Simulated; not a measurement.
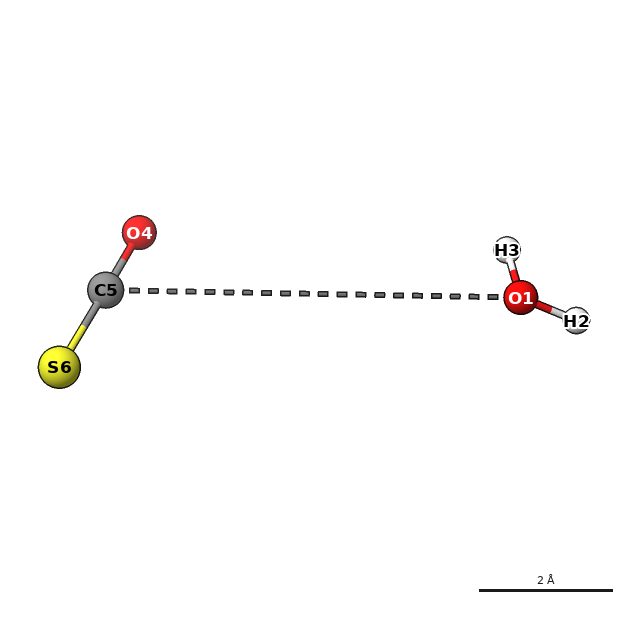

Two molecules or ions; the broken line marks their closest contact (measured against van der Waals radii). Geometry: a pair of rigid molecules at a changed separation. Program: an electronic-structure code.

### Which two species are they?

H2O and COS (`O.O=C=S`).

### How long is the contact?

O1···C5 is 6.32 Å.

Give the counterpoise-corrected interaction energy (kcal/mol, monomers kept as in the pair) with RHF-CCSD(T) (frozen core)/def2-TZVPPD; PBE-D4/def2-TZVPPD; ωB97M-V/def2-TZVPPD; B3LYP-D4/def2-TZVPPD; PBE0-D4/def2-TZVPPD.

```json
{"level": "RHF-CCSD(T) (frozen core)/def2-TZVPPD", "interaction energy (kcal/mol)": "−0.1"}
{"level": "PBE-D4/def2-TZVPPD", "interaction energy (kcal/mol)": "−0.1"}
{"level": "ωB97M-V/def2-TZVPPD", "interaction energy (kcal/mol)": "−0.1"}
{"level": "B3LYP-D4/def2-TZVPPD", "interaction energy (kcal/mol)": "−0.1"}
{"level": "PBE0-D4/def2-TZVPPD", "interaction energy (kcal/mol)": "−0.1"}
```

Timing: 15 timed runs behind this (inputs of 3 to 6 atoms) took 0.55 to 28 s of wall time each (median 1.1 s), on 4 threads of Arm Neoverse V2. The hosts were shared with other jobs. The program was a development build.
